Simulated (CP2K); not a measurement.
# C2H6OSSi (SMILES C[SiH](S)C=O) at AM1

What is the energy change on altering one bond length of C2H6OSSi at AM1? 

The calculation is run with CP2K 2026.2.

2 further runs of the same task are left out: 2 set aside as unsound or not needed.

## 1. Starting point

C2H6OSSi: 11 atoms, total charge 0, spin state singlet. As SMILES, `C[SiH](S)C=O`. Geometry: relaxed at GFN2-xTB. This is one conformer, not always the lowest.

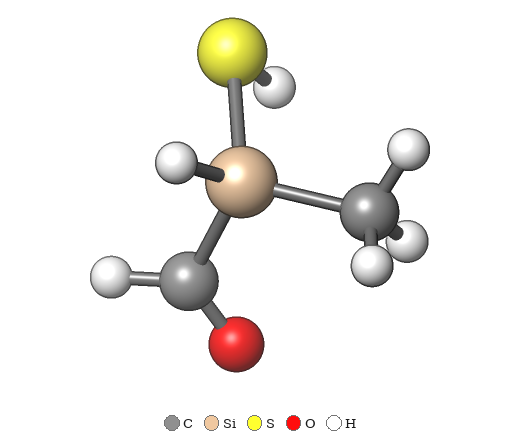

The structure, seen from a chosen angle (carbon grey, silicon light orange, sulfur yellow, oxygen red, hydrogen white).

## 2. A single-point energy at AM1

molecule.xyz reads:

```xyz
11

C     -1.363710     0.773810    -0.165380
Si     0.454070     0.452550     0.250470
S      0.683570    -0.467840     2.194590
C      1.190160    -0.815250    -0.996600
O      0.519430    -1.436160    -1.780880
H     -1.897100     1.215950     0.672630
H     -1.866400    -0.153800    -0.433110
H     -1.454020     1.447670    -1.012810
H      1.325440     1.616770     0.331050
H      0.124830    -1.629990     1.886800
H      2.283740    -1.003710    -0.946750
```

mol.inp reads:

```
&global
   project_name mol
   run_type ENERGY
   print_level MEDIUM
&end global
&force_eval
   method QUICKSTEP
   &dft
      ! Quickstep
      &qs
         method AM1
         eps_default 1.0E-10
         &se
            &coulomb
               cutoff [angstrom] 50
               rc_range [angstrom] 0
            &end coulomb
            &exchange
               cutoff [angstrom] 50
               rc_range [angstrom] 0
            &end exchange
         &end se
      &end qs
      &poisson
         periodic NONE
         poisson_solver ANALYTIC
      &end poisson
      ! self-consistent field
      &scf
         scf_guess ATOMIC
         eps_scf 1.0E-07
         max_scf 100
         added_mos 2
         &diagonalization
            algorithm STANDARD
         &end diagonalization
         &mixing
            method DIRECT_P_MIXING
            alpha 0.4
         &end mixing
      &end scf
      &print
         &moments
            periodic F
            reference COM
            max_moment 1
         &end moments
         &mo ON
            energies T
            occupation_numbers T
            ndigits 6
            &each
               qs_scf 0
            &end each
            add_last NUMERIC
         &end mo
         &hirshfeld OFF
         &end hirshfeld
      &end print
   &end dft
   &subsys
      &cell
         abc 12.2 11.2 12
         periodic NONE
      &end cell
      &topology
         coord_file_name molecule.xyz
         coord_file_format XYZ
         &center_coordinates
         &end center_coordinates
      &end topology
   &end subsys
&end force_eval
```

The run is started by

```console
$ OMP_NUM_THREADS=1 cp2k.psmp mol.inp > mol.out
```

Output:

```text
CP2K| version string:                                       CP2K version 2026.2
[...]
 GLOBAL| Method name                                                        CP2K
[...]
 GLOBAL| Run type                                                         ENERGY
[...]
                             - Atoms:                                         11
[...]
                             - Spherical basis functions:                     26
[...]
 Number of electrons:                                                         30
[...]
     1 P_Mix/Diag. 0.40E+00    0.0     0.79236065       -27.8306334835 -2.78E+01
[...]
    26 DIIS/Diag.  0.46E-07    0.0     0.00000008       -34.4431617421 -4.26E-14
  *** SCF run converged in    26 steps ***
  Core-core repulsion energy [eV]:                           1983.97915752454196
  Core Hamiltonian energy [eV]:                             -1487.37837300444789
  Two-electron integral energy [eV]:                        -2867.69375983656028
  Electronic energy [eV]:                                   -2921.22525292272803
  Total energy [eV]:                                         -937.24609539818596
  Atomic reference energy [eV]:                               935.38305931234925
  Heat of formation [kcal/mol]:                               -42.96263617391465
[...]
 SE_DIPOLE| Moment [Debye]          0.31084308      -0.76789242       0.61469643
 SE_DIPOLE| Derivative [a.u.]       0.00000000       0.00000000       0.00000000
 ENERGY| Total FORCE_EVAL ( QS ) energy [hartree]            -34.443161742116487
[...]
```

It took 1.2 s on 1 thread of AMD EPYC 7R43 (Zen 3), shared host; peak memory 0.18 GiB.

## 3. The distorted shape at the same level

molecule.xyz reads:

```xyz
11

C     -1.473067     0.792656    -0.170365
Si     0.344713     0.471396     0.245485
S      0.574213    -0.448994     2.189605
C      1.080803    -0.796404    -1.001585
O      0.410073    -1.417314    -1.785865
H     -2.006457     1.234796     0.667645
H     -1.975757    -0.134954    -0.438095
H     -1.563377     1.466516    -1.017795
H      1.216083     1.635616     0.326065
H      0.015473    -1.611144     1.881815
H      2.283740    -1.003710    -0.946750
```

calc.inp reads:

```
&FORCE_EVAL
  METHOD QS
  &DFT
    CHARGE 0
    MULTIPLICITY 1
    # Quickstep
    &QS
      METHOD AM1
      EPS_DEFAULT 1.0E-10
      &SE
        &COULOMB
          CUTOFF [angstrom] 50
          RC_RANGE [angstrom] 0
        &END COULOMB
        &EXCHANGE
          CUTOFF [angstrom] 50
          RC_RANGE [angstrom] 0
        &END EXCHANGE
      &END SE
    &END QS
    &POISSON
      PERIODIC NONE
      POISSON_SOLVER ANALYTIC
    &END POISSON
    &SCF
      SCF_GUESS ATOMIC
      EPS_SCF 1.0E-07
      MAX_SCF 100
      ADDED_MOS 2
      &DIAGONALIZATION
        ALGORITHM STANDARD
      &END DIAGONALIZATION
      &MIXING
        METHOD DIRECT_P_MIXING
        ALPHA 0.4
      &END MIXING
    &END SCF
    &PRINT
      &MOMENTS
        PERIODIC F
        REFERENCE COM
        MAX_MOMENT 1
      &END MOMENTS
      &MO ON
        ENERGIES T
        OCCUPATION_NUMBERS T
        NDIGITS 6
        &EACH
          QS_SCF 0
        &END EACH
        ADD_LAST NUMERIC
      &END MO
      &HIRSHFELD OFF
      &END HIRSHFELD
    &END PRINT
  &END DFT
  &SUBSYS
    # vacuum box
    &CELL
      ABC [angstrom] 12.3 11.2 12
      PERIODIC NONE
    &END CELL
    &TOPOLOGY
      COORD_FILE_NAME molecule.xyz
      COORD_FILE_FORMAT XYZ
      &CENTER_COORDINATES
      &END CENTER_COORDINATES
    &END TOPOLOGY
  &END SUBSYS
&END FORCE_EVAL

&GLOBAL
  PROJECT calc
  RUN_TYPE ENERGY
  PRINT_LEVEL MEDIUM
&END GLOBAL
```

The run is started by

```console
$ OMP_NUM_THREADS=1 cp2k.psmp -i calc.inp -o calc.out
```

Output:

```text
CP2K| version string:                                       CP2K version 2026.2
[...]
 GLOBAL| Method name                                                        CP2K
[...]
 GLOBAL| Run type                                                         ENERGY
[...]
                             - Atoms:                                         11
[...]
                             - Spherical basis functions:                     26
[...]
 Number of electrons:                                                         30
[...]
     1 P_Mix/Diag. 0.40E+00    0.0     0.79221768       -27.8708214961 -2.79E+01
[...]
    26 DIIS/Diag.  0.53E-07    0.0     0.00000008       -34.4376498926 -2.84E-14
  *** SCF run converged in    26 steps ***
  Core-core repulsion energy [eV]:                           1978.37870604493719
  Core Hamiltonian energy [eV]:                             -1486.61948139474862
  Two-electron integral energy [eV]:                        -2857.71066999126015
  Electronic energy [eV]:                                   -2915.47481639037869
  Total energy [eV]:                                         -937.09611034544150
  Atomic reference energy [eV]:                               935.38305931234925
  Heat of formation [kcal/mol]:                               -39.50389841699545
[...]
 SE_DIPOLE| Moment [Debye]          0.36101991      -0.80915944       0.57303713
 SE_DIPOLE| Derivative [a.u.]       0.00000000       0.00000000       0.00000000
 ENERGY| Total FORCE_EVAL ( QS ) energy [hartree]            -34.437649892607652
[...]
```

Run time: 1.2 s. Hardware: 1 thread of AMD EPYC 7R43 (Zen 3), shared host; peak memory 0.18 GiB.

## 4. What came out

Level: AM1.

| quantity | value |
| --- | --- |
| first shape: total energy | -34.44316 Eh |
| first shape: dipole moment | 1.03 D |
| first shape: HOMO energy | -9.66 eV |
| first shape: LUMO energy | -1.56 eV |
| first shape: HOMO–LUMO gap | 8.10 eV |
| first shape: heat of formation | -43.0 kcal/mol |
| distorted shape: total energy | -34.43765 Eh |
| distorted shape: dipole moment | 1.06 D |
| distorted shape: HOMO energy | -9.63 eV |
| distorted shape: LUMO energy | -1.57 eV |
| distorted shape: HOMO–LUMO gap | 8.06 eV |
| distorted shape: heat of formation | -39.5 kcal/mol |
| energy change with the C4–H11 bond stretched from 1.111 to 1.222 Å | 0.150 eV |

**Reading.** With the C4–H11 bond stretched from 1.111 to 1.222 Å the energy rises by 0.15 eV (3.5 kcal/mol). The first shape isn't relaxed at this level, so the change isn't measured from a minimum.
